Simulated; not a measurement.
```sh
dft run in.yaml --threads 2 --pin off --events-out ev --progress --plain --max-ram 4352MiB
```

```yaml
crystal:
  periodic: [false, false, false]
  atoms:
    - {symbol: C, position_ang: [-0.441805, 0.971641, -0.312022]}
    - {symbol: Si, position_ang: [1.825075, -2.397875, 1.040236]}
    - {symbol: C, position_ang: [0.548068, -1.557216, 0.441311]}
    - {symbol: Cl, position_ang: [-0.783976, -0.811523, -0.163380]}
    - {symbol: H, position_ang: [-1.346529, 1.424900, -0.715616]}
    - {symbol: H, position_ang: [-0.209520, 1.314295, 0.692827]}
    - {symbol: H, position_ang: [0.408687, 1.055780, -0.983345]}
basis:
  gaussian: {orbitals: def2-TZVPP}
hamiltonian: {xc: {name: wB97M-V}}
```

Describe the molecule in this file.

The molecule is C₂H₃ClSi. This geometry has Cs symmetry. Coordination: 1 C tetrahedral; 1 C linear; 1 Cl bent.

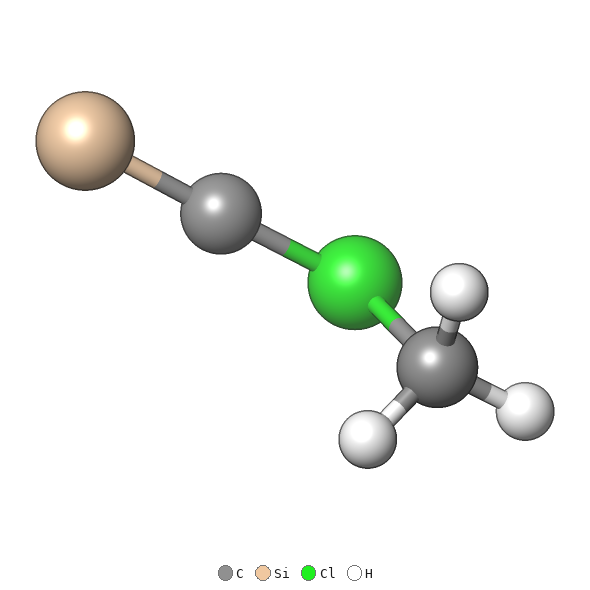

A run of the wB97M-V/def2-TZVPP calculation behind this (7 atoms in its input) took 14 s on 2 threads of Intel Xeon Platinum 8259CL. The host was shared with other jobs. The program was a development build.
